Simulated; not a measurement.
## Single-point calculation of Ga2AsP

Ga2AsP (4 atoms in the cell), computed with DFT, PBEsol, plane waves, PAW, no spin polarisation.

The structure was built on a prototype by a generator; it need not be a known phase. The geometry comes from this level: r2SCAN. It belongs to a series of runs on one base structure; here: basis.ecutwfc = 350. Figures and captions count atoms from 1; the log counts them from 0 in places.

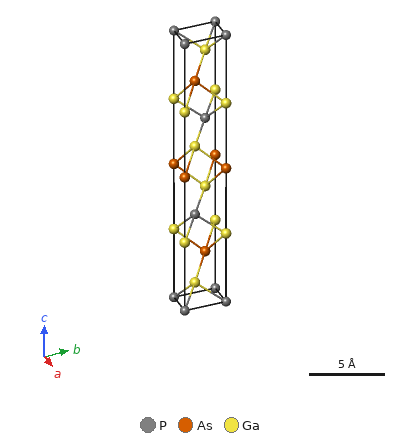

The input geometry (ball-and-stick view of the cell 3 times as large as that of the calculation, set on its symmetry axes, seen slightly off an axis). An atom can appear more than once, as a periodic image. Near neighbours in the periodic cell (some may lie outside the picture): P has 6 Ga at 2.55 Å; As has 6 Ga at 2.67 Å; Ga has 3 As at 2.67 Å and 3 P at 2.55 Å.

Input file
```yaml
crystal:
  lattice:
    - [1.8336328587, 1.0586484246, 6.1219575958]
    - [-1.8336328587, 1.0586484246, 6.1219575958]
    - [0.0, -2.1172968491, 6.1219575958]
  atoms:
    - { symbol: P, position: [1.0, 0.0, 0.0] }
    - { symbol: As, position: [0.5, 0.5, 0.5] }
    - { symbol: Ga, position: [0.2556345104, 0.2556345104, 0.2556345104] }
    - { symbol: Ga, position: [0.7443654896, 0.7443654896, 0.7443654896] }
kpoints:
  mp_grid: { grid: [6, 6, 6] }
hamiltonian:
  xc: pbesol
scf:
  occupations: { method: fermi_dirac, width: 0.02 }
  n_extra_bands: 5
output:
  forces: true
  stress: true
  eigenvalues: true
basis:
  ecutwfc: 350
```

Command:
```bash
dft run input.yaml --threads 4 --pin off --max-ram 3686MiB --backend cpu --events-out ev --progress --plain --runs-dir out
```

What the program printed
```
Warning: basis.ecutwfc = 350 eV is below the records' recommended 420 eV, and the density's cutoff is lower with it unless basis.ecutrho_ratio is high enough to keep the records' density cutoff: compare with a run at a higher cutoff
basis.fft_grid_basis auto: the FFT boxes are laid along the combinations [[1, 0, -1], [0, 1, -1], [0, 0, 1]] of the cell's own vectors, 3.667, 3.667 and 6.478 Å long. The dense box has 24×24×40 points. Along the cell's own vectors, as sized, it would have 40×40×40, 2.78 times as many. Of the 12 symmetry operations that the crystal satisfies within crystal.symmetry.tolerance (time reversal apart; of a slab, those that keep its plane) the dense box along the cell's own vectors carries 12, and the one as laid loses 8 of those. basis.fft_grid_basis: typed keeps the cell's own vectors: state it where this run's energies or levels are differenced outside the engine with another run's, or held beside a run that keeps those vectors.
scf.n_extra_bands = 5 over 23 filled bands (N_el = 46.0): the run solves 28 bands
Engine: dft, aarch64-unknown-linux-gnu
Pseudopotentials: kind: paw
Pseudopotential: P, paw, valence charge 5, recommended cutoff 420 eV (normal), P.paw
Pseudopotential: As, paw, valence charge 15, recommended cutoff 420 eV (normal), As.paw
Pseudopotential: Ga, paw, valence charge 13, recommended cutoff 420 eV (normal), Ga.paw
Functional definition: PBEsol
  exchange = pbesol_x
  correlation = pbesol_c
Crystal: 4 atoms, lattice volume = 71.303 Å³
Basis set: ecut = 350 eV, 1075 PW (Γ), FFT grids on a1−a3, a2−a3, a3, exchange–correlation on 48×48×80 points (8 copies of the dense FFT grid, shifted against one another)
Bands: 28, of which v1, the nominal top of the filled ones, is band 23 counted from 1 (22 counted from 0)
Symmetry: 12 space group operations
Space group: R-3m (ITA 166), of the structure as read, at distance tolerance 4.1e-5 Å
k-points: 32 of 216
Non-local potential: P, projectors of the file, l = 0: 2, l = 1: 2, l = 2: 2
Non-local potential: As, projectors of the file, l = 0: 2, l = 1: 2, l = 2: 3, l = 3: 1
Non-local potential: Ga, projectors of the file, l = 0: 2, l = 1: 2, l = 2: 3, l = 3: 1
PAW form: soft (Blöchl's): semilocal exchange-correlation on the pseudo side does not see the compensation charge
PAW frozen core: P, regenerated for the run's functional, and the local potential with it (the file was generated under x = pbe(κ = 0.804, μ = 0.2195149727645171), c = pbe(β = 0.06672455060314922))
PAW frozen core: As, regenerated for the run's functional, and the local potential with it (the file was generated under x = pbe(κ = 0.804, μ = 0.2195149727645171), c = pbe(β = 0.06672455060314922))
PAW frozen core: Ga, regenerated for the run's functional, and the local potential with it (the file was generated under x = pbe(κ = 0.804, μ = 0.2195149727645171), c = pbe(β = 0.06672455060314922))
PAW one-centre angular grid: P, 110 points (default); XC on 64 Gauss nodes
PAW one-centre angular grid: As, 590 points (default); XC on 64 Gauss nodes
PAW one-centre angular grid: Ga, 590 points (default); XC on 64 Gauss nodes
Initial density: superposition of atomic densities (neutral atoms: chi_scale 0, normalization atom), corrected by the library's trained network
Initial wavefunctions: pseudopotential atomic-orbital guess
Functional: x = pbesol(κ = 0.804, μ = 0.12345679012345678), c = pbesol(β = 0.046)
SCF iter   1: F=—  HF=-13039.725008 eV  |F-HF|=—  |Δ(HF+E_count)|=         —  Δρ=5.37e-3  dr2=3.24e-2  ethr=1.77e-3  ⟨swp⟩=6.4  Hψ=3923  notcnv=0
preconditioner: auto → Kerker (q_TF=auto, 2.536 Å⁻¹)  [metal: Δε(μ)=0.053 eV  Ē_g=14.019 eV  σ=0.020 eV  W_gap=0.49  n_scr=22 (ndim 8)  ℏωp=26.4 eV  f_vac=0.000  D(μ)=3.90/eV (n_scr^D=36)]
SCF iter   2: F=—  HF=-13039.716351 eV  |F-HF|=—  |Δ(HF+E_count)|=   8.66e-3  Δρ=3.12e-3  dr2=1.13e-2  ethr=7.05e-5  ⟨swp⟩=2.0  Hψ=1312  notcnv=0  defer=21
SCF iter   3: F=—  HF=-13039.713915 eV  |F-HF|=—  |Δ(HF+E_count)|=   2.44e-3  Δρ=9.70e-4  dr2=1.18e-3  ethr=2.45e-5  ⟨swp⟩=3.1  Hψ=1747  notcnv=0  defer=21
SCF iter   4: F=—  HF=-13039.713485 eV  |F-HF|=—  |Δ(HF+E_count)|=   4.29e-4  Δρ=3.94e-4  dr2=1.95e-4  ethr=2.58e-6  ⟨swp⟩=2.0  Hψ=1726  notcnv=0  defer=21
SCF iter   5: F=—  HF=-13039.713461 eV  |F-HF|=—  |Δ(HF+E_count)|=   2.46e-5  Δρ=2.42e-4  dr2=5.67e-5  ethr=4.24e-7  ⟨swp⟩=2.3  Hψ=1309  notcnv=0  defer=21
SCF iter   6: F=—  HF=-13039.713457 eV  |F-HF|=—  |Δ(HF+E_count)|=   3.37e-6  Δρ=9.53e-5  dr2=5.23e-6  ethr=1.23e-7  ⟨swp⟩=2.0  Hψ=1401  notcnv=0  defer=21
SCF iter   7: F=—  HF=-13039.713456 eV  |F-HF|=—  |Δ(HF+E_count)|=   1.02e-6  Δρ=3.08e-5  dr2=6.33e-7  ethr=1.14e-8  ⟨swp⟩=2.0  Hψ=1433  notcnv=0  defer=21
SCF iter   8: F=-13039.713456 eV  HF=-13039.713456 eV  |F-HF|=1.79e-8  |Δ(HF+E_count)|=   4.29e-7  Δρ=7.07e-6  dr2=5.90e-8  ethr=2.17e-10  ⟨swp⟩=6.1  Hψ=4710  notcnv=0
SCF 1 converged in 8 iterations: F = -13039.713456 eV  dr2 = 5.90e-8
  greatest PAW one-centre occupation: 0.999 electrons in one spin orbital (limit 2), on the As atom at site 1 (counted from 0), in its partial waves of l = 2
SCF converged after 8 iterations
Free energy (F): -13039.713456 eV
Harris-Foulkes:  -13039.713456 eV  (|F-HF|=1.79e-8)
Internal energy: -13039.708986 eV  (E = F + TS)
E sigma→0 (E₀):  -13039.711221 eV
Entropy (-TS):   -0.004469 eV (-1.117 meV/atom)
Fermi energy:    10.060526 eV
--- Per-component energies (eV) ---
  E_band       = -269.657582
  E_kinetic    = 404.279887
  E_local      = -5520.249732  (includes V_loc(G=0)·N_el)
  E_nonlocal   = 217.430005
  E_hartree    = 2742.047553
  E_xc         = -277.243906
  E_vxc        = -256.774370  (∫ρ·V_xc dr)
  E_paw        = -6245.526467  (= ΣΔE_a)
  E_vpaw       = -598.435816  (= ΣTr[D̂ρ^β])
  E_aug_tail   = 0.002958  (compensation charges beyond the density's cutoff)
  E_ewald      = -4363.187766
  E_core_change = 2.738480  (= ΣΔE_core)
  E_smearing   = -0.004469  (= −TS)
  E_closure    = 0.000000  (closes the sum)
  Σ components = -13039.713456   (vs F -13039.713456, Δ=0.00e0)
--- Forces (eV/Å), atoms counted from 1 ---
  atom   1  P      0.00000000     0.00000000    -0.00000000
  atom   2  As     0.00000000     0.00000000     0.00000000
  atom   3  Ga     0.00000000     0.00000000     0.11655919
  atom   4  Ga    -0.00000000    -0.00000000    -0.11655919
  max |Σ_I F_I| component: 1.73e-18 eV/Å
--- Stress (GPa, compression-positive) ---
       -2.097937      -0.000000      -0.000000
       -0.000000      -2.097937       0.000000
       -0.000000       0.000000       0.050249
  P = ⅓ Tr σ = -1.3819 GPa (-13.819 kbar)
--- Band table (eV; the first three rows and the last of 32) ---
  k-point 0: bands = ["-25.3726", "-25.3726", "-25.3418", "-25.3418", "-25.3278", "-4.6890", "-4.6890", "-4.6504", "-4.6504", "-4.6408", "-4.6298", "-4.6295", "-4.6295", "-4.5863", "-4.5863", "-3.3190", "-0.7893", "2.1113", "9.9126", "9.9126", "9.9191", "10.6900", "10.6900", "10.9184", "13.0995", "13.1296", "13.1296", "15.1021"]
  k-point 1: bands = ["-25.3726", "-25.3717", "-25.3422", "-25.3419", "-25.3272", "-4.7238", "-4.6787", "-4.6679", "-4.6499", "-4.6357", "-4.6276", "-4.6214", "-4.6194", "-4.5988", "-4.5854", "-2.9407", "-0.4973", "2.5506", "7.5346", "7.9749", "9.2883", "9.7292", "9.9861", "11.6353", "13.0652", "14.4160", "14.8951", "15.2229"]
  k-point 2: bands = ["-25.3727", "-25.3697", "-25.3430", "-25.3421", "-25.3261", "-4.7790", "-4.7200", "-4.6660", "-4.6485", "-4.6428", "-4.6268", "-4.6057", "-4.5972", "-4.5948", "-4.5797", "-1.8343", "0.1166", "3.4567", "5.0382", "5.4719", "8.4507", "8.9840", "9.1076", "10.4453", "11.1244", "15.2170", "15.9917", "16.0890"]
  k-point 31: bands = ["-25.3726", "-25.3726", "-25.3418", "-25.3418", "-25.3277", "-4.6746", "-4.6746", "-4.6633", "-4.6633", "-4.6388", "-4.6281", "-4.6194", "-4.6194", "-4.5979", "-4.5979", "-2.5300", "-2.3726", "5.2530", "5.4765", "9.8650", "9.8650", "10.5312", "10.5312", "12.9931", "13.4323", "14.4527", "14.4527", "15.4036"]
```

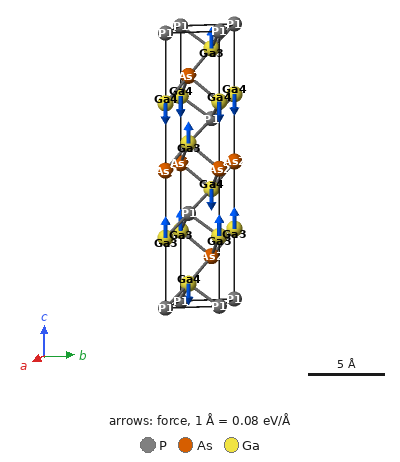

Forces on the atoms as blue arrows (ball-and-stick view of the cell 3 times as large as that of the calculation, set on its symmetry axes, seen slightly off an axis; atoms are numbered from 1 in the order of the input). The largest act on Ga3, Ga4 (0.12 eV/Å). The geometry is not a stationary point of this energy.

Results in brief

- outcome: converged
- space group (tolerance 0.01 Å): R-3m (166)
- electrons treated: 46
- free energy: −13039.7135 eV
- Fermi energy: 10.061 eV
- band gap: none (metallic)
- pressure: −1.38 GPa
- largest force (length of the vector): 0.117 eV/Å
- hardware: 4 threads of Arm Neoverse N1, 112 GiB of memory available, shared host
- wall time: 1.7 s (CPU time 5.8 s)
- peak memory: 0.39 GiB

Remarks

Settings chosen away from the usual ones: basis.ecutwfc = 350. The program warns: the cutoff is below the recommended one.
